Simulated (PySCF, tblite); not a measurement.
# C₄H₁₁N: protonation, part 2 of 2

tblite 0.8.0 and PySCF 2.14.0. Atoms count from 0. The steps go on from the part before.

### Step 9. Geometry optimisation at PBE0-D3(BJ)/def2-SVP

This step treats C₄H₁₂N+, `C[NH2+]C(C)C`.

What the job is given:

```
{"job": {"xc": "PBE0", "basis": "def2-SVP", "d3": "d3bj", "grid": 1, "kind": "geom"}, "charge": 1, "multiplicity": 1}
C      2.033899     0.068531    -0.493065
N      0.837829    -0.599760     0.055795
C     -0.475694     0.087746    -0.228587
C     -1.594520    -0.906273     0.037258
C     -0.602184     1.326965     0.639263
H      2.925814    -0.513744    -0.271473
H      1.939683     0.168883    -1.572612
H      2.148369     1.057115    -0.055568
H      0.783017    -1.553244    -0.323619
H     -0.464233     0.364647    -1.286688
H     -2.551674    -0.448967    -0.194391
H     -1.499825    -1.794167    -0.584175
H     -1.616938    -1.203805     1.083240
H     -0.592003     1.066100     1.695531
H      0.183613     2.050064     0.440788
H     -1.549359     1.815430     0.430274
H      0.932977    -0.680904     1.076590
```

Log:

```text
step   0  E = -213.76431843  max force = 0.011997
step   1  E = -213.76598192  max force = 0.003097
step   2  E = -213.76603775  max force = 0.000239
step   3  E = -213.76606503  max force = 0.000829
step   4  E = -213.76609274  max force = 0.000574
step   5  E = -213.76609832  max force = 0.000157
optimisation converged
```

Run time: 34 s. Hardware: 1 thread of Arm Neoverse V2, shared host; peak memory 0.57 GiB.

Step by step:

```csv
step,energy from step 0 (eV),largest force component (eV/Å)
0,0.0000,0.6169
1,-0.0453,0.1593
2,-0.0468,0.0123
3,-0.0475,0.0426
4,-0.0483,0.0295
5,-0.0484,0.0081
```

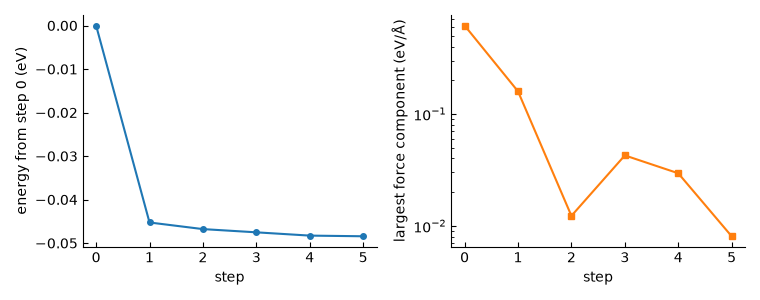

Energy and largest force along the relaxation.

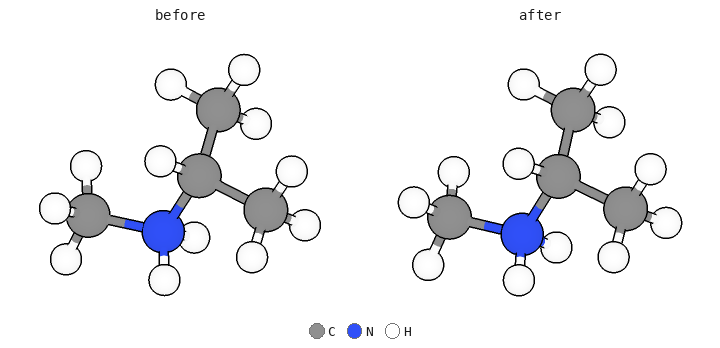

Before and after, at one scale.

Close pairs (by a distance rule), those that changed most:

```csv
bond,before (Å),after (Å),change (Å)
C3–H12,1.088,1.102,+0.014
C4–H13,1.088,1.102,+0.014
C3–H11,1.088,1.101,+0.013
C3–H10,1.086,1.098,+0.013
C4–H15,1.086,1.099,+0.013
C4–H14,1.086,1.099,+0.012
C0–H5,1.088,1.097,+0.009
N1–C2,1.510,1.518,+0.009
```

The final coordinates are the input of the step that follows.

```csv
at the end point,value
point group (found at 0.08 Å tolerance),C1
"rotational constants (GHz, main isotopes)","7.232, 3.471, 2.621"
```

### Step 10. Harmonic vibrations (C4H12N+): PBE0-D3(BJ)/def2-SVP

What the job is given:

```
{"job": {"xc": "PBE0", "basis": "def2-SVP", "d3": "d3bj", "grid": 2, "kind": "hessian"}, "charge": 1, "multiplicity": 1}
C      2.061455     0.059996    -0.387344
N      0.814883    -0.640592     0.010735
C     -0.492524     0.088445    -0.243608
C     -1.627517    -0.877075     0.034580
C     -0.556841     1.355843     0.583074
H      2.916909    -0.605413    -0.217591
H      1.996458     0.321308    -1.450747
H      2.176613     0.968528     0.213332
H      0.767123    -1.545099    -0.474451
H     -0.462659     0.335535    -1.317169
H     -2.582511    -0.396431    -0.217504
H     -1.555543    -1.792312    -0.573762
H     -1.673073    -1.156752     1.099353
H     -0.504071     1.140038     1.662622
H      0.225079     2.081650     0.321149
H     -1.522273     1.846351     0.397991
H      0.857196    -0.877340     1.011115
```

Log:

```text
coarse grid: 12848 points
cycle   1  E = -213.6999051175  dE =  4.768e-01  |g| = 3.795e-01  |ddm| = 3.699e+00
cycle   2  E = -213.6954659630  dE =  4.439e-03  |g| = 4.348e-01  |ddm| = 9.211e-01
cycle   3  E = -213.7389837596  dE = -4.352e-02  |g| = 4.842e-02  |ddm| = 3.825e-01
cycle   4  E = -213.7393656657  dE = -3.819e-04  |g| = 2.096e-02  |ddm| = 5.077e-02
cycle   5  E = -213.7394607917  dE = -9.513e-05  |g| = 3.714e-03  |ddm| = 1.789e-02
cycle   6  E = -213.7394641798  dE = -3.388e-06  |g| = 5.109e-04  |ddm| = 4.907e-03
final grid: 120288 points
cycle   7  E = -213.7661004926  dE = -4.129e-05  |g| = 7.968e-03  |ddm| = 3.088e-02
cycle   8  E = -213.7660983386  dE =  2.154e-06  |g| = 8.556e-03  |ddm| = 1.491e-02
cycle   9  E = -213.7661172086  dE = -1.887e-05  |g| = 5.071e-04  |ddm| = 7.863e-03
cycle  10  E = -213.7661172591  dE = -5.049e-08  |g| = 1.970e-04  |ddm| = 6.271e-04
cycle  11  E = -213.7661172672  dE = -8.124e-09  |g| = 3.392e-05  |ddm| = 1.594e-04
cycle  12  E = -213.7661172674  dE = -2.095e-10  |g| = 1.424e-05  |ddm| = 4.038e-05
cycle  13  E = -213.7661172675  dE = -4.781e-11  |g| = 1.470e-06  |ddm| = 1.243e-05
converged SCF energy = -213.7661172675

mode    cm-1
  1      88.2
  2     210.4
  3     230.1
  4     268.9
  5     278.4
  6     370.7
  7     428.2
  8     466.0
  9     778.0
 10     834.4
 11     927.9
 12     938.0
 13     954.6
 14    1043.5
 15    1053.5
 16    1097.2
 17    1169.4
 18    1210.5
 19    1223.9
 20    1336.4
 21    1346.7
 22    1389.8
 23    1413.0
 24    1413.8
 25    1427.1
 26    1440.9
 27    1447.5
 28    1464.0
 29    1476.8
 30    1480.2
 31    1481.7
 32    1485.7
 33    1624.6
 34    3060.8
 35    3068.4
 36    3102.8
 37    3105.8
 38    3156.4
 39    3169.5
 40    3183.3
 41    3187.3
 42    3220.1
 43    3235.0
 44    3441.7
 45    3497.3
ZPE 432.022  H(298)-E 452.747  G(298)-E 353.953 kJ/mol  S 331.36 J/(mol K)
```

Wall time 7.1 min (1 thread of Arm Neoverse V2, shared host); peak memory 1.9 GiB.

Zero-point energy 432.02 kJ/mol (xTB gave 418.16).

### Step 11. Single point (C₄H₁₂N+): wB97X-D3(BJ)/def2-TZVP

Geometry: PBE0-D3(BJ)/def2-SVP.

Settings changed since step 10:

```diff
@@ -1,2 +1,2 @@
-{"job": {"xc": "PBE0", "basis": "def2-SVP", "d3": "d3bj", "grid": 2, "kind": "hessian"}, "charge": 1, "multiplicity": 1}
+{"job": {"kind": "sp", "xc": "wB97X", "basis": "def2-TZVP", "d3": "d3bj", "grid": 2}, "charge": 1, "multiplicity": 1}
 C      2.061455     0.059996    -0.387344
```

Log:

```text
coarse grid: 12848 points
cycle   1  E = -214.3361828484  dE =  7.978e-01  |g| = 4.181e-01  |ddm| = 2.561e+00
cycle   2  E = -214.3642022114  dE = -2.802e-02  |g| = 3.429e-01  |ddm| = 6.262e-01
cycle   3  E = -214.3876827498  dE = -2.348e-02  |g| = 4.463e-02  |ddm| = 1.838e-01
cycle   4  E = -214.3881032323  dE = -4.205e-04  |g| = 1.500e-02  |ddm| = 6.481e-02
cycle   5  E = -214.3881527720  dE = -4.954e-05  |g| = 3.908e-03  |ddm| = 1.702e-02
cycle   6  E = -214.3881563105  dE = -3.539e-06  |g| = 7.345e-04  |ddm| = 5.824e-03
final grid: 120288 points
cycle   7  E = -214.3696028165  dE = -6.328e-05  |g| = 3.234e-03  |ddm| = 3.877e-02
cycle   8  E = -214.3696046834  dE = -1.867e-06  |g| = 1.792e-03  |ddm| = 5.484e-03
cycle   9  E = -214.3696053933  dE = -7.100e-07  |g| = 2.674e-04  |ddm| = 1.333e-03
cycle  10  E = -214.3696054181  dE = -2.477e-08  |g| = 5.965e-05  |ddm| = 6.073e-04
cycle  11  E = -214.3696054192  dE = -1.050e-09  |g| = 2.382e-05  |ddm| = 9.126e-05
converged SCF energy = -214.3696054192
```

Wall time 14 s (1 thread of Arm Neoverse V2, shared host); peak memory 0.77 GiB.

### Step 12. Single point (C4H11N): wB97X-D3(BJ)/def2-TZVP in N,N-dimethylformamide

Geometry: PBE0-D3(BJ)/def2-SVP.

What the job is given:

```
{"job": {"kind": "sp", "xc": "wB97X", "basis": "def2-TZVP", "d3": "d3bj", "grid": 2, "solvent": "N,N-dimethylformamide"}, "charge": 0, "multiplicity": 1}
C      1.996701    -0.012853    -0.397613
N      0.803062    -0.684125     0.052742
C     -0.444820     0.010475    -0.209726
C     -1.601330    -0.943993     0.044184
C     -0.565889     1.255647     0.659937
H      2.868309    -0.669224    -0.256685
H      1.973802     0.299389    -1.465910
H      2.184645     0.893276     0.199370
H      0.758044    -1.611847    -0.360529
H     -0.501845     0.340579    -1.274890
H     -2.568205    -0.458155    -0.152054
H     -1.534896    -1.831107    -0.606788
H     -1.587715    -1.288106     1.090217
H     -0.501377     0.977851     1.723712
H      0.231075     1.984172     0.449985
H     -1.527559     1.760705     0.484184
```

Log:

```text
final grid: 114920 points
cycle   1  E = -213.9955251968  dE = -4.975e-04  |g| = 1.319e-02  |ddm| = 1.431e-01
cycle   2  E = -213.9955778412  dE = -5.264e-05  |g| = 9.207e-03  |ddm| = 4.695e-02
cycle   3  E = -213.9955970950  dE = -1.925e-05  |g| = 2.385e-03  |ddm| = 1.223e-02
cycle   4  E = -213.9956003245  dE = -3.229e-06  |g| = 8.511e-04  |ddm| = 1.318e-02
cycle   5  E = -213.9956007081  dE = -3.836e-07  |g| = 2.333e-04  |ddm| = 4.811e-03
cycle   6  E = -213.9956007312  dE = -2.307e-08  |g| = 5.753e-05  |ddm| = 7.913e-04
cycle   7  E = -213.9956007345  dE = -3.312e-09  |g| = 1.390e-05  |ddm| = 4.407e-04
converged SCF energy = -213.9956007345
```

It took 14 s on 1 thread of Arm Neoverse V2, shared host; peak memory 0.86 GiB.

### Step 13. Single point (C4H12N+): wB97X-D3(BJ)/def2-TZVP in N,N-dimethylformamide

Geometry: PBE0-D3(BJ)/def2-SVP.

What the job is given:

```
{"job": {"kind": "sp", "xc": "wB97X", "basis": "def2-TZVP", "d3": "d3bj", "grid": 2, "solvent": "N,N-dimethylformamide"}, "charge": 1, "multiplicity": 1}
C      2.061455     0.059996    -0.387344
N      0.814883    -0.640592     0.010735
C     -0.492524     0.088445    -0.243608
C     -1.627517    -0.877075     0.034580
C     -0.556841     1.355843     0.583074
H      2.916909    -0.605413    -0.217591
H      1.996458     0.321308    -1.450747
H      2.176613     0.968528     0.213332
H      0.767123    -1.545099    -0.474451
H     -0.462659     0.335535    -1.317169
H     -2.582511    -0.396431    -0.217504
H     -1.555543    -1.792312    -0.573762
H     -1.673073    -1.156752     1.099353
H     -0.504071     1.140038     1.662622
H      0.225079     2.081650     0.321149
H     -1.522273     1.846351     0.397991
H      0.857196    -0.877340     1.011115
```

Log:

```text
final grid: 120288 points
cycle   1  E = -214.4671697759  dE = -2.103e-03  |g| = 2.253e-02  |ddm| = 2.502e-01
cycle   2  E = -214.4673299411  dE = -1.602e-04  |g| = 1.478e-02  |ddm| = 6.667e-02
cycle   3  E = -214.4673791361  dE = -4.920e-05  |g| = 3.904e-03  |ddm| = 1.445e-02
cycle   4  E = -214.4673857990  dE = -6.663e-06  |g| = 1.155e-03  |ddm| = 1.228e-02
cycle   5  E = -214.4673862446  dE = -4.457e-07  |g| = 3.700e-04  |ddm| = 2.826e-03
cycle   6  E = -214.4673862813  dE = -3.671e-08  |g| = 5.482e-05  |ddm| = 4.879e-04
cycle   7  E = -214.4673862830  dE = -1.654e-09  |g| = 2.074e-05  |ddm| = 2.437e-04
converged SCF energy = -214.4673862830
```

It took 15 s on 1 thread of Arm Neoverse V2, shared host; peak memory 0.9 GiB.

### Step 14. Protonation: wB97X-D3(BJ)/def2-TZVP

This step combines the energies above: geometries from PBE0-D3(BJ)/def2-SVP, zero-point and thermal terms from PBE0-D3(BJ)/def2-SVP.

What the job is given:

```
{"job": {"kind": "pa", "geom": {"xc": "PBE0", "basis": "def2-SVP", "d3": "d3bj", "grid": 1}, "hess": 1, "level": {"xc": "wB97X", "basis": "def2-TZVP", "d3": "d3bj", "solvents": ["N,N-dimethylformamide"]}}, "charge": 0, "multiplicity": 1}
C      1.996701    -0.012853    -0.397613
N      0.803062    -0.684125     0.052742
C     -0.444820     0.010475    -0.209726
C     -1.601330    -0.943993     0.044184
C     -0.565889     1.255647     0.659937
H      2.868309    -0.669224    -0.256685
H      1.973802     0.299389    -1.465910
H      2.184645     0.893276     0.199370
H      0.758044    -1.611847    -0.360529
H     -0.501845     0.340579    -1.274890
H     -2.568205    -0.458155    -0.152054
H     -1.534896    -1.831107    -0.606788
H     -1.587715    -1.288106     1.090217
H     -0.501377     0.977851     1.723712
H      0.231075     1.984172     0.449985
H     -1.527559     1.760705     0.484184
```

Output (the driver's rows laid out field by field):

```text
protonation site by site, wB97X-D3(BJ)/def2-TZVP // PBE0-D3(BJ)/def2-SVP

row 1
  formula                 C4H12N
  charge                  1
  multiplicity            1
  smiles                  C[NH2+]C(C)C
  kept                    yes
  pieces                  1
  point_group             C1
  atom                    1
  element                 N
  electronic              995.01
  enthalpy                960.72
  free_energy             928.88
  solution                N,N-dimethylformamide 1172.54
  share_gas               1.0
  share_solution          N,N-dimethylformamide 1.0
```

Wall time 15 min (1 thread of Arm Neoverse V2, shared host); peak memory 0.9 GiB.

Energy given off on adding a proton (kJ/mol, gas phase, 298 K for the thermal columns):

```csv
site,product,electronic,enthalpy,free energy
N1,C[NH2+]C(C)C,995.0,960.7,928.9
```

Free energies in a continuum (kJ/mol, same sign; the bare proton is left unsolvated, so these are no solution acidities or basicities): N,N-dimethylformamide: N1 1172.5.

### Step 15. Single point (C4H12N+): wB97X-D3(BJ)/def2-SVP

Geometry: PBE0-D3(BJ)/def2-SVP.

What the job is given:

```
{"job": {"kind": "sp", "xc": "wB97X", "basis": "def2-SVP", "d3": "d3bj", "grid": 2}, "charge": 1, "multiplicity": 1}
C      2.061455     0.059996    -0.387344
N      0.814883    -0.640592     0.010735
C     -0.492524     0.088445    -0.243608
C     -1.627517    -0.877075     0.034580
C     -0.556841     1.355843     0.583074
H      2.916909    -0.605413    -0.217591
H      1.996458     0.321308    -1.450747
H      2.176613     0.968528     0.213332
H      0.767123    -1.545099    -0.474451
H     -0.462659     0.335535    -1.317169
H     -2.582511    -0.396431    -0.217504
H     -1.555543    -1.792312    -0.573762
H     -1.673073    -1.156752     1.099353
H     -0.504071     1.140038     1.662622
H      0.225079     2.081650     0.321149
H     -1.522273     1.846351     0.397991
H      0.857196    -0.877340     1.011115
```

Log:

```text
coarse grid: 12848 points
cycle   1  E = -214.0667465111  dE =  7.834e-01  |g| = 4.169e-01  |ddm| = 3.660e+00
cycle   2  E = -214.0965222261  dE = -2.978e-02  |g| = 3.304e-01  |ddm| = 8.380e-01
cycle   3  E = -214.1194364676  dE = -2.291e-02  |g| = 4.127e-02  |ddm| = 2.633e-01
cycle   4  E = -214.1198285406  dE = -3.921e-04  |g| = 1.444e-02  |ddm| = 6.641e-02
cycle   5  E = -214.1198778977  dE = -4.936e-05  |g| = 3.306e-03  |ddm| = 1.768e-02
cycle   6  E = -214.1198806736  dE = -2.776e-06  |g| = 5.943e-04  |ddm| = 5.253e-03
final grid: 120288 points
cycle   7  E = -214.1387496624  dE = -2.344e-05  |g| = 2.456e-03  |ddm| = 1.545e-02
cycle   8  E = -214.1387508576  dE = -1.195e-06  |g| = 1.447e-03  |ddm| = 4.136e-03
cycle   9  E = -214.1387513714  dE = -5.138e-07  |g| = 1.561e-04  |ddm| = 1.309e-03
cycle  10  E = -214.1387513821  dE = -1.067e-08  |g| = 3.870e-05  |ddm| = 3.564e-04
cycle  11  E = -214.1387513826  dE = -4.981e-10  |g| = 1.485e-05  |ddm| = 6.389e-05
converged SCF energy = -214.1387513826
```

Run time: 5.9 s. Hardware: 1 thread of Arm Neoverse V2, shared host; peak memory 0.59 GiB.

Energy -214.138751 Eh. This run belongs to a set with a faulty input, which the set's summary names.

### Step 16. Protonation: wB97X-D3(BJ)/def2-TZVP

This step combines the energies above: geometries from PBE0-D3(BJ)/def2-SVP, zero-point and thermal terms from PBE0-D3(BJ)/def2-SVP.

What the job is given:

```
{"job": {"kind": "pa", "geom": {"xc": "PBE0", "basis": "def2-SVP", "d3": "d3bj", "grid": 1}, "hess": 1, "level": {"xc": "wB97X", "basis": "def2-TZVP", "d3": "d3bj", "basis_products": "def2-SVP"}}, "charge": 0, "multiplicity": 1}
C      1.996701    -0.012853    -0.397613
N      0.803062    -0.684125     0.052742
C     -0.444820     0.010475    -0.209726
C     -1.601330    -0.943993     0.044184
C     -0.565889     1.255647     0.659937
H      2.868309    -0.669224    -0.256685
H      1.973802     0.299389    -1.465910
H      2.184645     0.893276     0.199370
H      0.758044    -1.611847    -0.360529
H     -0.501845     0.340579    -1.274890
H     -2.568205    -0.458155    -0.152054
H     -1.534896    -1.831107    -0.606788
H     -1.587715    -1.288106     1.090217
H     -0.501377     0.977851     1.723712
H      0.231075     1.984172     0.449985
H     -1.527559     1.760705     0.484184
```

Output (the driver's rows laid out field by field):

```text
protonation site by site, wB97X-D3(BJ)/def2-TZVP // PBE0-D3(BJ)/def2-SVP

row 1
  formula                 C4H12N
  charge                  1
  multiplicity            1
  smiles                  C[NH2+]C(C)C
  kept                    yes
  pieces                  1
  point_group             C1
  atom                    1
  element                 N
  electronic              388.91
  enthalpy                354.62
  free_energy             322.77
  share_gas               1.0
```

Run time: 19 s. Hardware: 1 thread of Arm Neoverse V2, shared host; peak memory 0.59 GiB.

What is wrong: the input is at fault (the products take a smaller basis than the parent), so its values are no properties of the molecule.

### Step 17. Summary of results

This closing draws on all 2 parts.

| quantity | value |
| --- | --- |
| strongest single infrared mode (GFN2-xTB) | 2748 cm⁻¹, 120 km/mol |
| zero-point energy (GFN2-xTB) | 91.8 kcal/mol |
| point group | C1 |
| rotational constants (main isotopes) | 7.55, 3.64, 2.72 GHz |
| proton affinity (−ΔH), N1 (wB97X-D3(BJ)/def2-TZVP) | 960.7 kJ/mol |
| runs | 0 failed, 1 ended on unsound input |

What this shows: All 42 modes are real, so the xTB geometry is a minimum. The strongest single mode, at 2748 cm⁻¹, moves mainly H9. Unscaled tight-binding wavenumbers are off by several per cent, some by more. Its intensities can rank the bands wrongly. Over 3 steps the energy fell by 0.042 eV; of the close pairs, C4–H13 changed most, 1.087 to 1.101 Å (PBE0/def2-SVP). The proton affinity (−ΔH) at N1 is 960.7 kJ/mol at wB97X-D3(BJ)/def2-TZVP; zero-point and thermal terms move it by -34.3 kJ/mol from the electronic value.
